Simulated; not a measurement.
# Calculations on Si$_{2}$H$_{4}$O$_{3}$

**1. Relaxation**

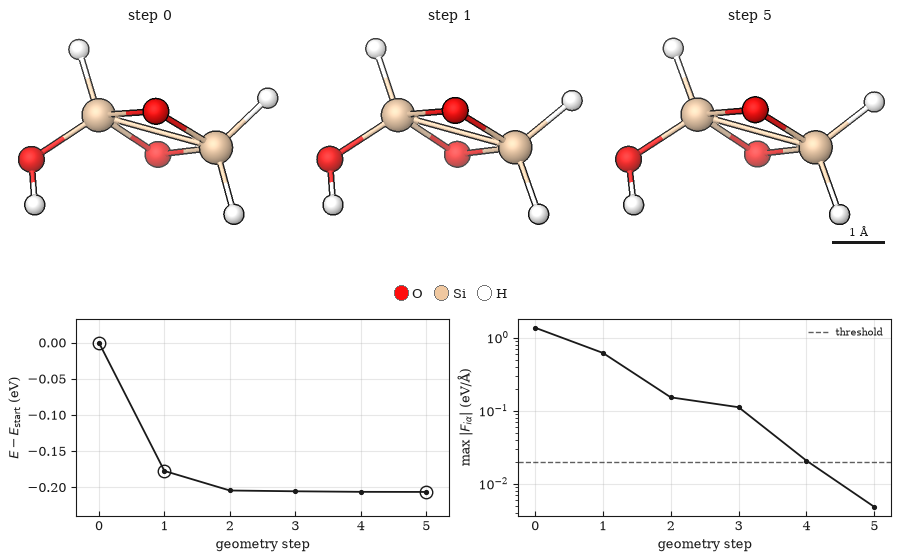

Frames of a relaxation of Si₂H₄O₃, marked on the history of the run. Style: ball-and-stick. Shown at a tilt.

The run was meant to prepare an end point of a later path (hydrogen shift) calculation, from a guessed geometry; whether the relaxed structure still is that end point isn't judged here.

Computed with RKS PBE0-D4/def2-SVP.

The input:
```yaml
crystal:
  periodic: [false, false, false]
  atoms:
    - { symbol: O, position_ang: [-0.29719, 1.95397, -0.95097] }
    - { symbol: Si, position_ang: [0.50664, 0.61984, -0.57784] }
    - { symbol: O, position_ang: [-0.31828, -0.80973, -0.8318] }
    - { symbol: Si, position_ang: [-0.21955, -1.21874, 0.78015] }
    - { symbol: O, position_ang: [0.54742, 0.23605, 1.04676] }
    - { symbol: H, position_ang: [-1.18491, 2.1006, -0.62794] }
    - { symbol: H, position_ang: [1.80051, 0.6554, -1.19323] }
    - { symbol: H, position_ang: [0.69813, -2.31666, 0.96895] }
    - { symbol: H, position_ang: [-1.53277, -1.22073, 1.38594] }
basis:
  gaussian: { orbitals: def2-SVP }
hamiltonian:
  xc: pbe0
  dispersion: d4
relax:
  f_tol: 0.02
  max_steps: 50
```

Run as
```bash
dft run input.yaml --threads 2 --pin off --max-ram 3072MiB --backend cpu --events-out ev --progress --plain --runs-dir out
```

Q: Describe the path.

A: After 5 geometry steps the energy has fallen by 0.206 eV. The largest force component goes from 1.4 to 0.0048 eV/Å. H8 moves most after the best rigid fit: 0.15 Å. Largest moves by element: H 0.15 Å, O 0.05 Å, Si 0.02 Å. Near-neighbour distances that change, for instance: Si4–H8 1.443 → 1.485 Å, Si4–H9 1.446 → 1.487 Å, Si2–H7 1.433 → 1.472 Å, O1–Si2 1.602 → 1.637 Å. Bond angles that change, for instance: H8–Si4–H9 121.4° → 111.1°, Si2–Si4–H8 117.7° → 123.6°, Si2–Si4–H9 120.9° → 125.3°. From step 0 to 1: H8 moves most (0.10 Å), energy −0.177 eV. From step 1 to 5: H atoms move most (0.05 Å), energy −0.029 eV.

| step | E − E(0), eV | largest force component, eV/Å |
| --- | --- | --- |
| 0 | 0.0000 | 1.3624 |
| 1 | -0.1774 | 0.6150 |
| 2 | -0.2045 | 0.1518 |
| 3 | -0.2056 | 0.1112 |
| 4 | -0.2063 | 0.0206 |
| 5 | -0.2065 | 0.0048 |

**2. Relaxation**

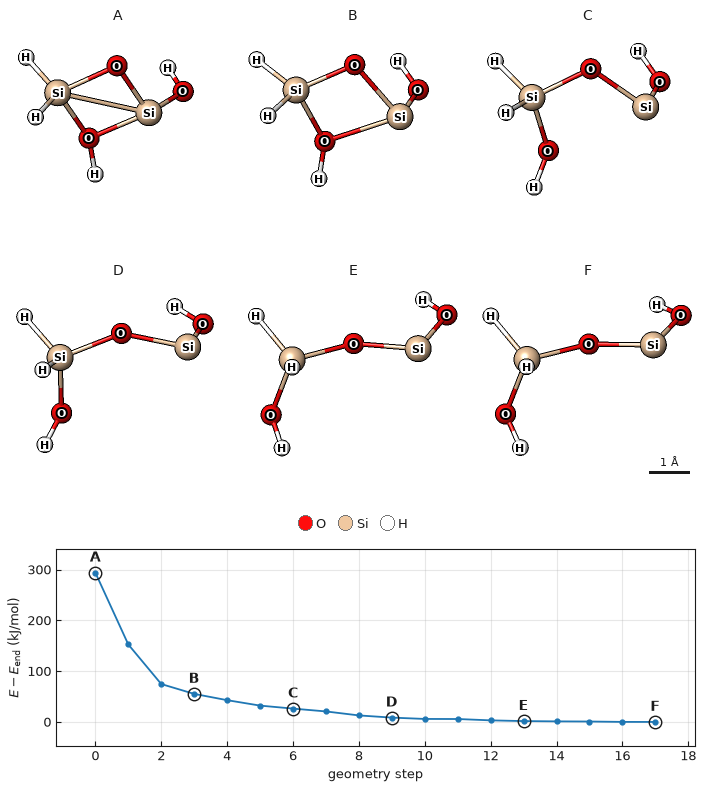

Frames of a relaxation of Si2H4O3, marked on the history of the run. Style: ball-and-stick. Shown at a tilt.

The run was meant to prepare an end point of a later path (hydrogen shift) calculation, from a guessed geometry; whether the relaxed structure still is that end point isn't judged here.

Level of theory: RKS PBE0-D4/def2-SVP.

The input:
```yaml
crystal:
  periodic: [false, false, false]
  atoms:
    - { symbol: O, position_ang: [-0.29719, 1.95397, -0.95097] }
    - { symbol: Si, position_ang: [0.50664, 0.61984, -0.57784] }
    - { symbol: O, position_ang: [-0.31828, -0.80973, -0.8318] }
    - { symbol: Si, position_ang: [-0.21955, -1.21874, 0.78015] }
    - { symbol: O, position_ang: [0.54742, 0.23605, 1.04676] }
    - { symbol: H, position_ang: [-1.18491, 2.1006, -0.62794] }
    - { symbol: H, position_ang: [-0.30794, -0.98521, -1.80607] }
    - { symbol: H, position_ang: [0.69813, -2.31666, 0.96895] }
    - { symbol: H, position_ang: [-1.53277, -1.22073, 1.38594] }
basis:
  gaussian: { orbitals: def2-SVP }
hamiltonian:
  xc: pbe0
  dispersion: d4
relax:
  f_tol: 0.02
  max_steps: 50
```

Launched with:
```bash
dft run input.yaml --threads 2 --pin off --max-ram 3072MiB --backend cpu --events-out ev --progress --plain --runs-dir out
```

> What happens along the run?

The atom that moves furthest after the best rigid fit is O3 (1.44 Å). By element the largest moves are O 1.44 Å, H 1.34 Å, Si 1.08 Å. Some distances before and after: Si2–O3 1.670 → 4.156 Å, Si2–H7 2.179 → 4.234 Å, Si2–Si4 2.398 → 3.184 Å, O1–Si2 1.602 → 1.661 Å. Bonds break, among them: Si2–O3 (1.67 → 4.16 Å). Bond angles that change, for instance: Si2–O5–Si4 91.9° → 144.4°, Si4–O3–H7 155.2° → 117.4°, O3–Si4–O5 88.2° → 111.3°. Among other motions, torsion angles change about Si4–O5 by about 100°, Si2–O5 by about 65°, O1–Si2 by about 50°. The energy falls by 294.0 kJ/mol in 17 geometry steps. Largest force component: 8.2 eV/Å at the start, 0.016 eV/Å at the end. From step 0 to 3: Si2 moves most (0.44 Å), energy −238.8 kJ/mol. From step 3 to 6: H7 moves most (0.59 Å), energy −29.0 kJ/mol. From step 6 to 9: H7 moves most (0.52 Å), energy −17.7 kJ/mol. From step 9 to 13: O3 moves most (0.62 Å), energy −6.86 kJ/mol. From step 13 to 17: H7 moves most (0.16 Å), energy −1.69 kJ/mol.

**3. Path**

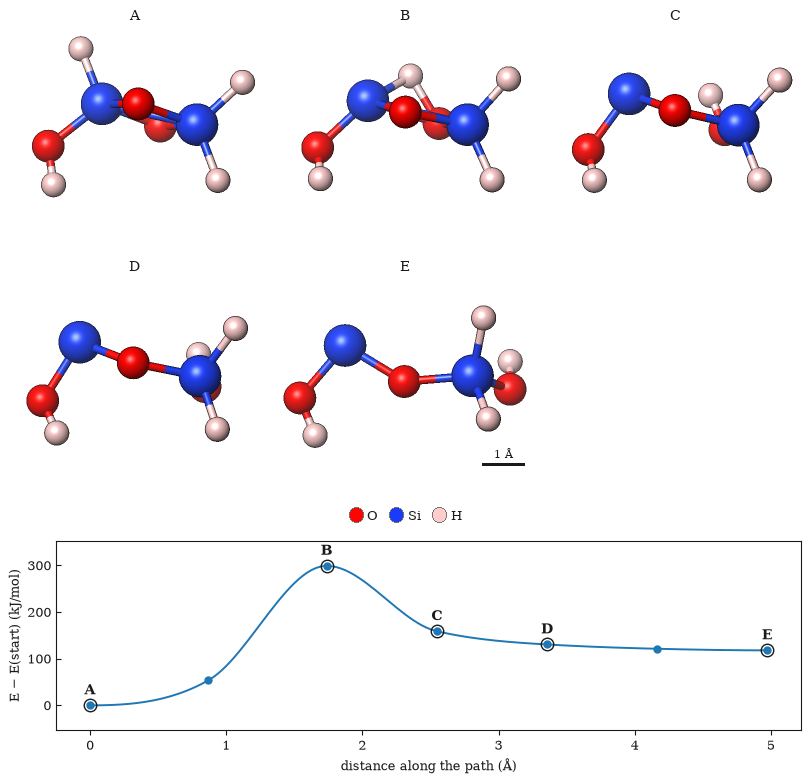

A nudged-elastic-band calculation for Si$_{2}$H$_{4}$O$_{3}$. Images are numbered from 0 (start) to 6 (end). Frames A to E are images 0, 2, 3, 4, 6. A ball-and-stick model, seen at a tilt.

Theory: RKS PBE0-D4/def2-SVP. Run with 5 movable images; climbing image; force threshold 0.05 eV/Å; iteration limit 60; starting path through a guess of the saddle point.

### What happens along the path, and what is the barrier?

The energy climbs by 299.1 kJ/mol to image 2 and then falls by 181.2 kJ/mol, so the end point sits at +117.9 kJ/mol. Breaking: H–Si (1.47 → 4.23 Å), O–Si (1.70 → 4.16 Å). Forming: H–O (2.68 → 0.96 Å). The band converged in 13 iterations. The largest component of the band force went from 19 to 0.038 eV/Å. The climbing image converged on the top of the path. Its vibrational analysis gives one imaginary mode (1495i cm⁻¹), as a transition state must have.

Cost: 85 s on 2 threads of Intel(R) Xeon(R) 6975P-C (Granite Rapids), with other jobs on the host, peak memory 0.23 GiB.
